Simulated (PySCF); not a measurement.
**Run report: GaH5S, geometry relaxation**

The run: geometry relaxation of GaH5S. Method and program: PBE0-D3(BJ)/def2-TZVPD geometry optimisation, gas phase (PySCF 2.14.0).

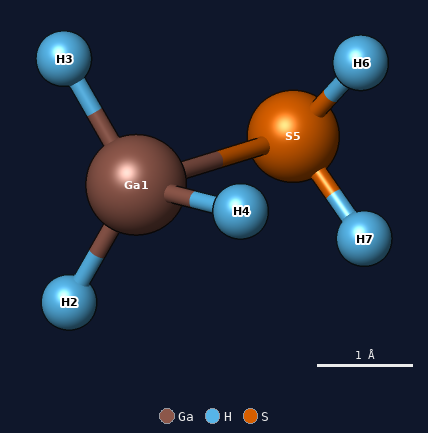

**Figure 1.** The starting structure (ball-and-stick view, seen at a tilt; atoms are numbered from 1 in the order of the input). Sticks mark near contacts. Bond lengths as drawn: Ga–H 1.53 to 1.59 Å, Ga–S 2.49 Å and H–S 1.33 to 1.34 Å.

**Summary**

```csv
quantity,value
outcome,converged
total energy,−2325.645353 hartree
dipole moment,3.21 D
point group,Cs
hardware,"1 CPU thread, shared host"
wall time,64 s
peak memory,0.58 GiB
```

**Input file**
```
{"job": {"xc": "PBE0", "basis": "def2-TZVPD", "d3": "d3bj", "grid": 3, "kind": "geom", "shake": 0.01}, "charge": 0, "multiplicity": 1, "parts": [{"atoms": "0-3", "charge": 0, "multiplicity": 1}, {"atoms": "4-6", "charge": 0, "multiplicity": 1}]}
Ga     0.316091    -0.070842     0.228312
H     -0.935144    -0.215826     1.142545
H      0.451452    -0.980119    -0.998523
H      0.988044     1.363615     0.146554
S      2.064170    -1.017154     1.723253
H      3.039930    -0.488656     0.984028
H      2.038246     0.056093     2.532421
```

The first line tells a small driver script what to run in PySCF; the rest is the geometry in Å.

Command:
```bash
OMP_NUM_THREADS=1 python <driver script> task.json out
```

**The program's output**
```
step   0  E = -2325.64294761  max force = 0.014643
step   1  E = -2325.64513790  max force = 0.003026
step   2  E = -2325.64532787  max force = 0.000641
step   3  E = -2325.64534434  max force = 0.000422
step   4  E = -2325.64535253  max force = 0.000317
optimisation converged
```

**Trajectory as extended XYZ (Å, eV, eV/Å), 5 frames, from step=0 to step=4**
```
7
Properties=species:S:1:pos:R:3:forces:R:3 step=0 energy=-63283.96799
Ga    0.3161   -0.0708    0.2283   -0.2694   0.7530  -0.0518
H    -0.9351   -0.2158    1.1425   -0.1525  -0.0822   0.2404
H     0.4515   -0.9801   -0.9985    0.1485  -0.4513  -0.4286
H     0.9880    1.3636    0.1466   -0.0126  -0.0372   0.0113
S     2.0642   -1.0171    1.7232    0.0135  -0.1772   0.3180
H     3.0399   -0.4887    0.9840    0.2661   0.0470  -0.1340
H     2.0383    0.0561    2.5324    0.0064  -0.0521   0.0448
7
Properties=species:S:1:pos:R:3:forces:R:3 step=1 energy=-63284.02759
Ga    0.2791   -0.0414    0.2556   -0.0094  -0.1189   0.0065
H    -0.9226   -0.2762    1.2673    0.1381   0.0412  -0.1307
H     0.4951   -1.0657   -0.9415   -0.0384   0.1556   0.1495
H     0.9718    1.3796    0.1936   -0.0858  -0.0489  -0.0390
S     2.1014   -1.0937    1.7946    0.0534  -0.0108  -0.0466
H     3.1616   -0.6205    1.1135   -0.0518  -0.0372   0.0251
H     2.1482   -0.0826    2.6760   -0.0060   0.0190   0.0352
7
Properties=species:S:1:pos:R:3:forces:R:3 step=2 energy=-63284.03276
Ga    0.2833   -0.0416    0.2573    0.0129  -0.0330   0.0030
H    -0.9111   -0.2749    1.2566    0.0082   0.0092   0.0047
H     0.4912   -1.0548   -0.9315    0.0077   0.0193   0.0101
H     0.9497    1.3843    0.1770   -0.0177   0.0114  -0.0162
S     2.1048   -1.0972    1.7981   -0.0190   0.0047  -0.0068
H     3.1644   -0.6287    1.1179    0.0044  -0.0052   0.0015
H     2.1522   -0.0877    2.6835    0.0035  -0.0065   0.0037
7
Properties=species:S:1:pos:R:3:forces:R:3 step=3 energy=-63284.03321
Ga    0.2837   -0.0419    0.2571    0.0150  -0.0005   0.0092
H    -0.9068   -0.2725    1.2599   -0.0051  -0.0027   0.0096
H     0.4967   -1.0521   -0.9305    0.0047  -0.0078  -0.0072
H     0.9392    1.3885    0.1681   -0.0055   0.0101  -0.0070
S     2.1033   -1.0984    1.7984   -0.0217   0.0082  -0.0102
H     3.1653   -0.6330    1.1199    0.0076  -0.0028   0.0022
H     2.1532   -0.0911    2.6861    0.0050  -0.0044   0.0033
7
Properties=species:S:1:pos:R:3:forces:R:3 step=4 energy=-63284.03343
Ga    0.2845   -0.0405    0.2566    0.0086   0.0126   0.0068
H    -0.9036   -0.2720    1.2625   -0.0044  -0.0056   0.0056
H     0.5008   -1.0514   -0.9295    0.0022  -0.0121  -0.0068
H     0.9298    1.3946    0.1596   -0.0005  -0.0014   0.0005
S     2.1008   -1.0986    1.7978   -0.0163   0.0130  -0.0127
H     3.1672   -0.6378    1.1229    0.0059  -0.0033   0.0034
H     2.1551   -0.0947    2.6891    0.0044  -0.0031   0.0032
```

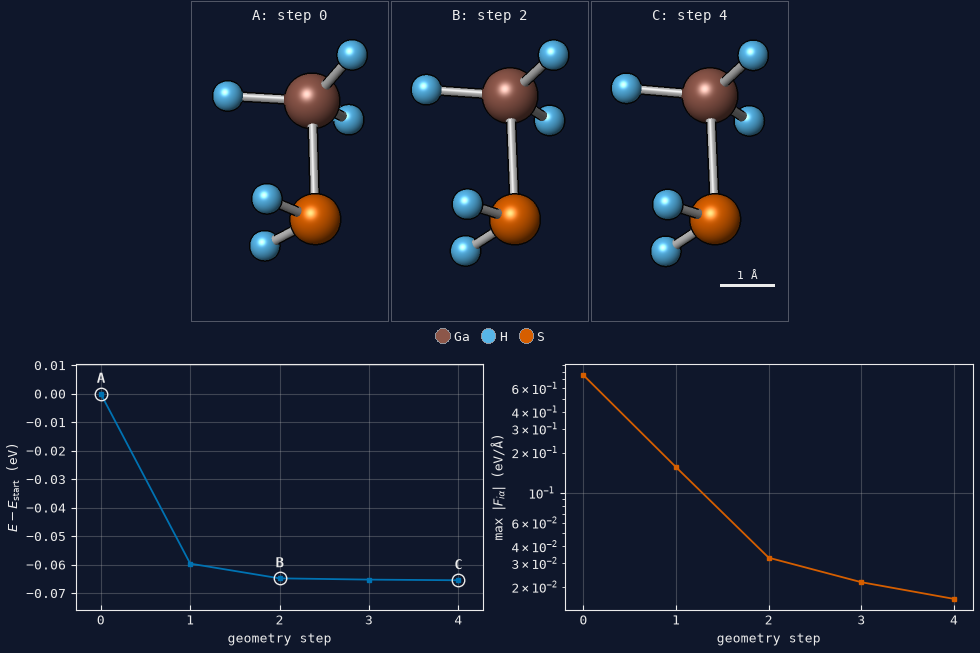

**Figure 2.** Frames of the relaxation (ball-and-stick view, seen at an oblique angle) above the curves, on which the letters mark them (steps are counted from 0).

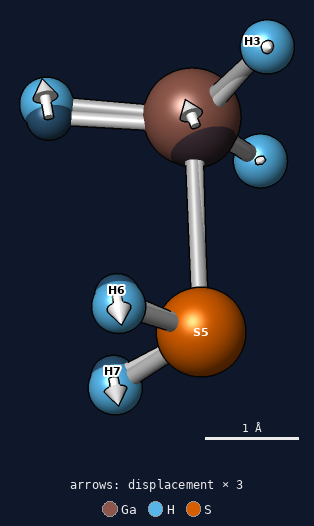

**Figure 3.** Start (faint) and end (solid) with the displacements as white arrows, magnified 3 times (ball-and-stick view, seen at an oblique angle). The two geometries are laid on each other by the best rigid fit. After 4 geometry steps the energy has fallen by 0.065 eV. Largest force component: 0.75 eV/Å at the start, 0.016 eV/Å at the end. H4 moves most after the best rigid fit: 0.17 Å. By element the largest moves are H 0.17 Å, Ga 0.12 Å. S stays in place. Distances before and after: Ga1–S5 2.487 → 2.607 Å, Ga1–H3 1.533 → 1.573 Å, Ga1–H2 1.556 → 1.574 Å, S5–H6 1.333 → 1.343 Å. Among the angles that change: H3–Ga1–S5 101.1° → 95.1°, H2–Ga1–S5 100.2° → 95.1°, Ga1–S5–H6 91.7° → 96.7°. (Atoms are counted from 1 in the order of the input.)

Hardware used: one thread of Arm Neoverse N1. The machine was shared with other jobs.
